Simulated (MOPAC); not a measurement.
# Run report: CH₁₀OSSi₃, excited-state calculation (part 1 of 2)

CH₁₀OSSi₃, computed with INDO/S, RHF, COSMO solvent water (MOPAC 23.2.5).

The geometry was optimised with PM7.

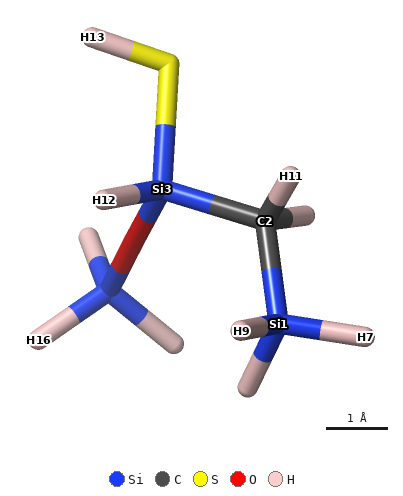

The input geometry (stick view, seen at a tilt; atoms are numbered from 1 in the order of the input). Bond lengths as drawn: C–H 1.13 Å, C–Si 1.87 Å, H–S 1.36 Å, H–Si 1.46 to 1.47 Å, O–Si 1.58 to 1.59 Å and S–Si 2.15 Å.

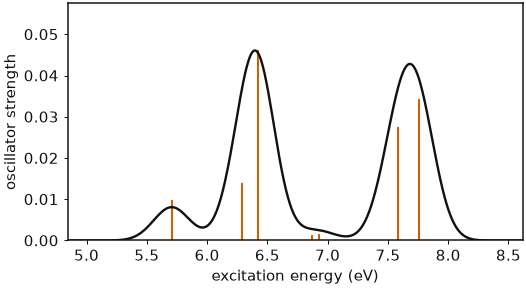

Computed excitations as sticks (degenerate states added up, dark ones marked on the axis), with a Gaussian envelope of 0.35 eV full width at half maximum, scaled to the tallest. Of the 7 states the lowest lies at 5.71 eV (f = 0.010); the strongest line is at 6.42 eV, or 193 nm (f = 0.046).

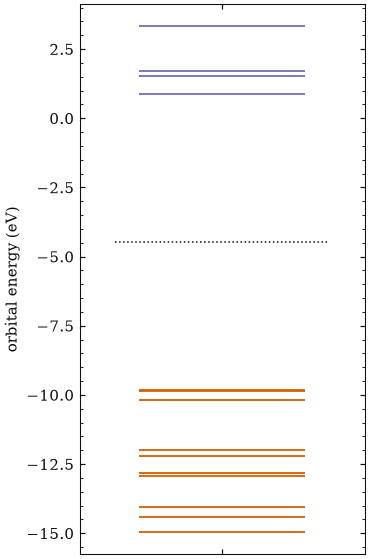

Orbital energies near the frontier; the dotted line parts filled from empty levels, and levels within 0.02 eV of each other stand side by side. Highest filled −9.82 eV, lowest empty 0.87 eV, 10.69 eV apart.

These pictures come from the run below.

Input file (ch10ossi3.mop):
```
INDO C.I.=10 N**2=1.776 CIS 1SCF MAXCI=800 WRTCI=8 EPS=78.4 THREADS=1 AUX(PRECISION=6)
CH10OSSi3 charge 0
[SiH3]C[SiH](S)O[SiH3]
Si     0.488048 1    -2.259582 1     0.895897 1
C      1.084593 1    -0.974018 1    -0.322548 1
Si     0.684931 1     0.821038 1     0.007755 1
S      1.773670 1     1.970322 1    -1.442001 1
O     -0.867642 1     1.063825 1    -0.150883 1
Si    -2.437203 1     1.286714 1    -0.323438 1
H      0.779164 1    -3.572640 1     0.334168 1
H     -0.945768 1    -2.192304 1     1.148146 1
H      1.188804 1    -2.156075 1     2.169296 1
H      0.646605 1    -1.223485 1    -1.338316 1
H      2.203342 1    -1.112691 1    -0.440343 1
H      1.112633 1     1.224546 1     1.351725 1
H      1.896803 1     3.193617 1    -0.853254 1
H     -2.692925 1     2.316101 1    -1.323790 1
H     -3.085873 1     0.052126 1    -0.750012 1
H     -3.023646 1     1.708331 1     0.943501 1
```

Launch command:
```bash
mopac ch10ossi3.mop
```

Log:
```
MOPAC v23.2.5
INDO CALCULATION RESULTS

 *  INDO       - The INDO Hamiltonian to be used
 *  MAXCI =  800 maximum CI states computed
 *  WRTCI =    8 maximum CI states printed
 *  CIS        - C.I. USES 1 ELECTRON EXCITATIONS ONLY
 *  C.I.=10    - 10 M.O.S TO BE USED IN C.I.
 *  EPS=78.4   - USE COSMO IMPLICIT SOLVATION MODEL
 *  N**2=1.776 - USED IN COSMO-CI
 *  1SCF       - DO 1 SCF AND THEN STOP
 *  THREADS=1  - MULTI-THREADING NOT USED
 *  AUX        - OUTPUT AUXILIARY INFORMATION
 *  WARNING: Specified print options may not behave as expected with INDO
INDO C.I.=10 N**2=1.776 CIS 1SCF MAXCI=800 WRTCI=8 EPS=78.4 THREADS=1 AUX(PRECISION=6)
 CH10OSSi3 charge 0
 [SiH3]C[SiH](S)O[SiH3]
   ATOM   CHEMICAL          X               Y               Z
  NUMBER   SYMBOL      (ANGSTROMS)     (ANGSTROMS)     (ANGSTROMS)

     1      Si          0.48804800  *  -2.25958200  *   0.89589700  *
     2       C          1.08459300  *  -0.97401800  *  -0.32254800  *
     3      Si          0.68493100  *   0.82103800  *   0.00775500  *
     4       S          1.77367000  *   1.97032200  *  -1.44200100  *
     5       O         -0.86764200  *   1.06382500  *  -0.15088300  *
     6      Si         -2.43720300  *   1.28671400  *  -0.32343800  *
     7       H          0.77916400  *  -3.57264000  *   0.33416800  *
     8       H         -0.94576800  *  -2.19230400  *   1.14814600  *
     9       H          1.18880400  *  -2.15607500  *   2.16929600  *
    10       H          0.64660500  *  -1.22348500  *  -1.33831600  *
    11       H          2.20334200  *  -1.11269100  *  -0.44034300  *
    12       H          1.11263300  *   1.22454600  *   1.35172500  *
    13       H          1.89680300  *   3.19361700  *  -0.85325400  *
    14       H         -2.69292500  *   2.31610100  *  -1.32379000  *
    15       H         -3.08587300  *   0.05212600  *  -0.75001200  *
    16       H         -3.02364600  *   1.70833100  *   0.94350100  *

          CARTESIAN COORDINATES

    NO.       ATOM           X           Y           Z

     1        Si          0.4880     -2.2596      0.8959
     2         C          1.0846     -0.9740     -0.3225
     3        Si          0.6849      0.8210      0.0078
     4         S          1.7737      1.9703     -1.4420
     5         O         -0.8676      1.0638     -0.1509
     6        Si         -2.4372      1.2867     -0.3234
     7         H          0.7792     -3.5726      0.3342
     8         H         -0.9458     -2.1923      1.1481
     9         H          1.1888     -2.1561      2.1693
    10         H          0.6466     -1.2235     -1.3383
    11         H          2.2033     -1.1127     -0.4403
    12         H          1.1126      1.2245      1.3517
    13         H          1.8968      3.1936     -0.8533
    14         H         -2.6929      2.3161     -1.3238
    15         H         -3.0859      0.0521     -0.7500
    16         H         -3.0236      1.7083      0.9435

           Empirical Formula: C H10 O Si3 S  =    16 atoms

      MOLECULAR POINT GROUP   :   C1

      RHF CALCULATION, NO. OF DOUBLY OCCUPIED LEVELS = 19

 Summary of symmetry occupancy in each shell:

 SHELL
    1   19
    v   15
 TOTAL  34

                     MOLECULAR ORBITALS

    ROOT NO.    1           2           3           4           5           6

           -39.53333   -31.73638   -25.19888   -21.87902   -20.99354   -18.55818

  S Si   1   0.04873     0.30856    -0.15003     0.07217     0.65614     0.00217
 PX Si   1  -0.00094     0.06675    -0.01170     0.01902    -0.05162    -0.03556
 PY Si   1   0.03274     0.12657    -0.02659    -0.03169    -0.11392     0.09078
 PZ Si   1  -0.01970    -0.12774     0.03621    -0.00906     0.11475     0.10976

  S  C   2   0.11399     0.67388    -0.10247     0.02644    -0.18031    -0.05742
 PX  C   2  -0.03056     0.02375     0.02197     0.06797    -0.08480    -0.04035
 PY  C   2   0.02475    -0.01750     0.09038    -0.07049    -0.13649     0.20356
 PZ  C   2  -0.00233    -0.02724    -0.02013    -0.01485     0.18191     0.17935

  S Si   3   0.30073     0.22790     0.28104    -0.23432    -0.04650     0.43972
 PX Si   3  -0.25124     0.11963     0.12361     0.22006    -0.05917     0.03193
 PY Si   3   0.01880    -0.20088     0.17829     0.00160     0.10256    -0.02322
 PZ Si   3  -0.03279    -0.03807    -0.11238    -0.03774     0.07702     0.20428

  S  S   4   0.05320     0.10007     0.77752     0.20147     0.10429    -0.17889
 PX  S   4  -0.02811    -0.00797    -0.04770     0.03648     0.01733    -0.04390
 PY  S   4  -0.01030    -0.04098     0.05934     0.05123     0.09880    -0.11322
 PZ  S   4   0.01651     0.02581     0.14183     0.00841     0.00238     0.06438

  S  O   5   0.81809    -0.16889    -0.05923    -0.10467     0.01588    -0.15994
 PX  O   5   0.00653     0.05015     0.11654    -0.42001     0.04285     0.26858
 PY  O   5  -0.00632    -0.04120     0.03033     0.07665     0.01413    -0.05196
 PZ  O   5  -0.00164    -0.00286    -0.01711    -0.06179     0.03390     0.11718

  S Si   6   0.26828    -0.08022    -0.10236     0.61427    -0.07613     0.25149
 PX Si   6   0.25008    -0.06604    -0.04092    -0.02267     0.01013    -0.33460
 PY Si   6  -0.03689    -0.00112     0.02050     0.00935    -0.00207     0.04208
 PZ Si   6   0.02713    -0.00945    -0.01325    -0.00755     0.01303     0.00060

  S  H   7   0.00795     0.09003    -0.05813     0.05322     0.32636    -0.09265

  S  H   8   0.01891     0.07541    -0.05450     0.02130     0.33717     0.04505

  S  H   9   0.01001     0.08143    -0.04839     0.03104     0.33890     0.06459

  S  H  10   0.06194     0.32971    -0.05494     0.01419    -0.15788    -0.18034

  S  H  11   0.03437     0.33758    -0.03641     0.07093    -0.14663    -0.08893

  S  H  12   0.05657     0.06010     0.10500    -0.08387     0.03252     0.35246

  S  H  13   0.01784     0.02218     0.35798     0.10944     0.10069    -0.11910

  S  H  14   0.05022    -0.02038    -0.02469     0.28196    -0.04172     0.18671

  S  H  15   0.05055    -0.01235    -0.03924     0.27405    -0.03662     0.20265

  S  H  16   0.05035    -0.02003    -0.03538     0.27445    -0.03035     0.22738

    ROOT NO.    7           8           9          10          11          12

           -17.28384   -15.93923   -15.79729   -14.96615   -14.40144   -14.06874

  S Si   1  -0.02253     0.01436    -0.05145     0.00119     0.00990     0.01699
 PX Si   1   0.19522     0.22405     0.11903     0.21947    -0.04847    -0.01230
 PY Si   1   0.06385    -0.25736     0.11353     0.14852     0.18928     0.24041
 PZ Si   1   0.11240    -0.02996    -0.20218     0.16493    -0.06278     0.22355

  S  C   2   0.01098    -0.05175     0.07428     0.03446     0.05898     0.06168
 PX  C   2   0.36613     0.31877     0.00230     0.20039    -0.16860    -0.04131
 PY  C   2   0.04143    -0.18963    -0.28791     0.05936    -0.04961     0.11849
 PZ  C   2   0.25410    -0.11912     0.06751     0.24283     0.11373     0.10011

  S Si   3   0.06692    -0.00782    -0.15437    -0.11951     0.01792    -0.10053
 PX Si   3   0.25970    -0.10579    -0.23462    -0.19218     0.03102    -0.09794
 PY Si   3   0.03216     0.30873     0.06185    -0.16662    -0.02728    -0.18459
 PZ Si   3   0.24614    -0.12815     0.29300    -0.12643     0.11650    -0.16112

  S  S   4  -0.06751    -0.06193    -0.05065     0.06956    -0.12036     0.14860
 PX  S   4   0.04966    -0.14478     0.16024     0.05112     0.02073     0.02328
 PY  S   4  -0.01183    -0.14542     0.49526     0.13457     0.22371    -0.06386
 PZ  S   4   0.06400     0.05870    -0.02662    -0.11483     0.08082    -0.18802

  S  O   5   0.05352     0.02218     0.01620     0.04178    -0.02097     0.01627
 PX  O   5  -0.34417     0.32286     0.17182     0.19215    -0.02546     0.07379
 PY  O   5   0.13987     0.27718     0.00291    -0.27349     0.19089     0.12659
 PZ  O   5   0.09446    -0.07112     0.30210    -0.18931    -0.24663     0.08823

  S Si   6  -0.10172     0.02776     0.01831     0.00688    -0.00160    -0.00269
 PX Si   6   0.27048    -0.14372    -0.15194    -0.13971     0.14272    -0.00614
 PY Si   6   0.02020     0.26829     0.04769    -0.22017     0.30305     0.39687
 PZ Si   6   0.10004    -0.09743     0.19022    -0.25237    -0.43842     0.24941

  S  H   7  -0.05893     0.24759    -0.02347    -0.13742    -0.13952    -0.28675

  S  H   8  -0.14158    -0.19545    -0.14468    -0.15370     0.04336     0.06475

  S  H   9   0.14255     0.05753    -0.11699     0.23121    -0.05016     0.20575

  S  H  10  -0.32143    -0.01011     0.03070    -0.25795     0.00864    -0.06257

  S  H  11   0.28858     0.27335     0.05743     0.17512    -0.12954    -0.02985

  S  H  12   0.26809    -0.06071     0.08966    -0.25390     0.11399    -0.27120

  S  H  13  -0.00391    -0.11295     0.34332     0.08093     0.16078    -0.07151

  S  H  14  -0.13040     0.24417    -0.04795     0.04005     0.45394     0.10375

  S  H  15  -0.17912    -0.09664    -0.01421     0.28226    -0.17559    -0.38640

  S  H  16  -0.06546     0.05564     0.20713    -0.19630    -0.32273     0.31444

    ROOT NO.   13          14          15          16          17          18

           -12.91889   -12.80596   -12.21447   -12.00891   -10.17406    -9.85989

  S Si   1  -0.06219     0.00485    -0.03399     0.06766     0.02706     0.01320
 PX Si   1  -0.22562    -0.46671     0.01449     0.04844     0.01682     0.01900
 PY Si   1  -0.08326     0.04924    -0.36375     0.20534     0.06784     0.00643
 PZ Si   1   0.41292    -0.20341    -0.11755    -0.17292    -0.02943    -0.02170

  S  C   2  -0.04059     0.00970     0.01288     0.05636    -0.01288     0.04201
 PX  C   2   0.21879     0.32288     0.03445    -0.10578    -0.02304    -0.03954
 PY  C   2   0.16050    -0.03088     0.41630    -0.12269    -0.08982     0.08176
 PZ  C   2  -0.37952     0.16707     0.08988     0.28649     0.02681     0.07566

  S Si   3   0.00252    -0.06119     0.10355     0.05938    -0.03465     0.01501
 PX Si   3   0.00410    -0.05859     0.02035     0.09480    -0.00323     0.02891
 PY Si   3   0.04119     0.02301    -0.34481     0.12291     0.05996    -0.03334
 PZ Si   3  -0.04114    -0.00724    -0.09326    -0.28998    -0.06734    -0.17618

  S  S   4  -0.26441     0.06787    -0.12049    -0.22210    -0.00496    -0.03860
 PX  S   4  -0.03131     0.02063     0.10065    -0.34780     0.77287    -0.24263
 PY  S   4   0.28421    -0.04530     0.20204     0.04306    -0.31998    -0.02584
 PZ  S   4   0.31620    -0.09743     0.11511     0.46418     0.49881     0.20040

  S  O   5   0.00815     0.03040     0.00073    -0.01787     0.04304     0.00046
 PX  O   5   0.03202     0.08989    -0.03485     0.01323     0.05076    -0.07808
 PY  O   5   0.03056     0.03153    -0.25779     0.12362    -0.05175     0.09033
 PZ  O   5  -0.01651     0.01664    -0.07841    -0.29305     0.05943     0.80305

  S Si   6  -0.00458    -0.01246     0.00092     0.00598    -0.01336     0.00133
 PX Si   6  -0.02015    -0.04367     0.01870    -0.00783    -0.03966     0.01835
 PY Si   6  -0.02526     0.00745     0.17641    -0.07527     0.01978    -0.01929
 PZ Si   6   0.02242    -0.03228     0.06013     0.18461    -0.01942    -0.14709

  S  H   7  -0.18537    -0.06188     0.40777    -0.08206    -0.04618     0.01891

  S  H   8   0.26016     0.46732    -0.08989    -0.02597    -0.00338    -0.02309

  S  H   9   0.21421    -0.42935    -0.16996    -0.08346     0.00436    -0.00809

  S  H  10   0.17429    -0.25433    -0.16918    -0.14913    -0.00458    -0.05646

  S  H  11   0.18967     0.29448    -0.00628    -0.08506    -0.01242    -0.04154

  S  H  12  -0.01563    -0.07140    -0.12280    -0.18381    -0.09476    -0.25999

  S  H  13   0.26989    -0.05194     0.18084     0.12498    -0.00454     0.03520

  S  H  14  -0.03558     0.02896     0.09448    -0.21048     0.03914     0.15262

  S  H  15   0.02421     0.01983    -0.20569     0.02144    -0.00573     0.09173

  S  H  16   0.01828    -0.01939     0.11174     0.17515    -0.00946    -0.24682

    ROOT NO.   19          20          21          22          23          24

            -9.81591     0.86677     1.52710     1.72347     3.32560     3.66753

  S Si   1  -0.02759     0.17604     0.54272     0.29075     0.07197    -0.06408
 PX Si   1  -0.00158     0.02960    -0.01401    -0.02298    -0.03515     0.08458
 PY Si   1  -0.09356     0.04605    -0.00267    -0.02467    -0.29820     0.25672
 PZ Si   1   0.01730    -0.05570     0.01648     0.04781     0.11267    -0.18732

  S  C   2   0.08109    -0.28271    -0.21265    -0.02387     0.40829    -0.34986
 PX  C   2  -0.06148     0.06758     0.06617     0.02762    -0.03246     0.00267
 PY  C   2   0.25324    -0.17254     0.14334     0.15976     0.05166     0.00127
 PZ  C   2   0.04823    -0.08655    -0.13771    -0.05912     0.05553     0.00791

  S Si   3   0.02090     0.59543    -0.06633    -0.22427    -0.05965    -0.09356
 PX Si   3  -0.01660     0.02470     0.09212    -0.14424     0.10745     0.09107
 PY Si   3  -0.19990     0.07898    -0.11430    -0.08573     0.40564    -0.24103
 PZ Si   3   0.00544    -0.09269    -0.00799     0.01390    -0.25871    -0.27096

  S  S   4  -0.00465    -0.15347     0.00381     0.07365    -0.21491    -0.16964
 PX  S   4   0.22919     0.19515    -0.03000    -0.08019     0.12332    -0.02456
 PY  S   4   0.08214     0.12773    -0.00960    -0.05659    -0.15290    -0.33915
 PZ  S   4  -0.12884    -0.28331     0.01391     0.14313    -0.33736    -0.19631

  S  O   5   0.00498    -0.22108     0.13566    -0.08173     0.03139     0.08819
 PX  O   5   0.12489    -0.08816    -0.04819     0.15598    -0.00536     0.02719
 PY  O   5   0.80055    -0.00329     0.02787    -0.00000    -0.06690     0.03021
 PZ  O   5  -0.05748     0.01297    -0.00336     0.01146     0.03903     0.03779

  S Si   6  -0.00030     0.20166    -0.34643     0.52340     0.00866     0.01521
 PX Si   6  -0.02659     0.11084    -0.02326    -0.06593    -0.04626    -0.11040
 PY Si   6  -0.14508    -0.01847     0.00721     0.01854    -0.02994     0.04406
 PZ Si   6   0.00885     0.01507    -0.00214    -0.01326     0.02206     0.03415

  S  H   7   0.09253    -0.11555    -0.30018    -0.15070    -0.20974     0.13595

  S  H   8  -0.02483    -0.07897    -0.33521    -0.19855    -0.04844     0.10653

  S  H   9  -0.01632    -0.07746    -0.32661    -0.19501    -0.06991     0.10471

  S  H  10  -0.03873     0.05764     0.06479     0.00328    -0.18618     0.15400

  S  H  11  -0.06944     0.07898     0.05125     0.02061    -0.19877     0.15994

  S  H  12  -0.07519    -0.36232     0.05963     0.18124     0.11347     0.26695

  S  H  13   0.03558     0.06127     0.01911    -0.02831     0.34946     0.49012

  S  H  14  -0.18935    -0.09854     0.20017    -0.33683     0.02112    -0.02348

  S  H  15   0.23389    -0.10644     0.21202    -0.32206    -0.03371    -0.00502

  S  H  16  -0.04342    -0.10674     0.20400    -0.32576    -0.02670    -0.07229

    ROOT NO.   25          26          27          28          29          30

             4.19833     4.20677     4.31217     4.34720     4.35301     4.54215

  S Si   1   0.00072    -0.00575    -0.00064     0.00101     0.00047     0.00923
 PX Si   1  -0.22336     0.08428     0.15613    -0.39908     0.48286     0.21265
 PY Si   1   0.12778    -0.26403    -0.13866     0.09386     0.13281    -0.32284
 PZ Si   1   0.09113    -0.35222    -0.05908    -0.01687     0.41325    -0.24420

  S  C   2   0.05577    -0.08532     0.00298     0.05844     0.02407    -0.00133
 PX  C   2   0.01279    -0.01863    -0.00670     0.02023    -0.01484    -0.00433
 PY  C   2  -0.00201    -0.00542    -0.00442    -0.01865    -0.02521     0.05779
 PZ  C   2  -0.03147     0.02877     0.00824    -0.01344    -0.02084    -0.01994

  S Si   3   0.00210    -0.01605     0.00852     0.00835     0.00479     0.01767
 PX Si   3   0.26680     0.43233    -0.09215     0.02203     0.16719    -0.20336
 PY Si   3   0.03969    -0.04358    -0.02614     0.04337     0.02582    -0.10290
 PZ Si   3   0.44882    -0.04693    -0.02448     0.09480     0.11596     0.44793

  S  S   4  -0.03247     0.02157    -0.00057    -0.00436    -0.00438     0.02012
 PX  S   4  -0.09093     0.05206    -0.00587    -0.01410    -0.00854    -0.15239
 PY  S   4  -0.22768     0.24254    -0.03224    -0.04040    -0.00175    -0.34029
 PZ  S   4  -0.03897    -0.01522     0.00942    -0.00666    -0.01674     0.07973

  S  O   5   0.21112     0.30561    -0.06275     0.01424     0.12501    -0.10263
 PX  O   5   0.00548     0.00040    -0.02045    -0.00126    -0.00711     0.02334
 PY  O   5  -0.01107    -0.01473    -0.08123    -0.05983    -0.02886     0.02317
 PZ  O   5  -0.01493     0.00086     0.05122    -0.08081    -0.04899    -0.08850

  S Si   6   0.00745     0.01130    -0.00479     0.00043     0.00012     0.00371
 PX Si   6  -0.25803    -0.43001     0.21120    -0.01632    -0.18725     0.11814
 PY Si   6   0.02176     0.10104     0.59443     0.39900     0.15616    -0.08977
 PZ Si   6  -0.36115     0.03937    -0.33301     0.46919     0.22421     0.21173
```

Timing: the MOPAC run behind this (16 atoms in its input) took 0.04 s of wall time on one thread of Arm Neoverse V1. The host was shared with other jobs.
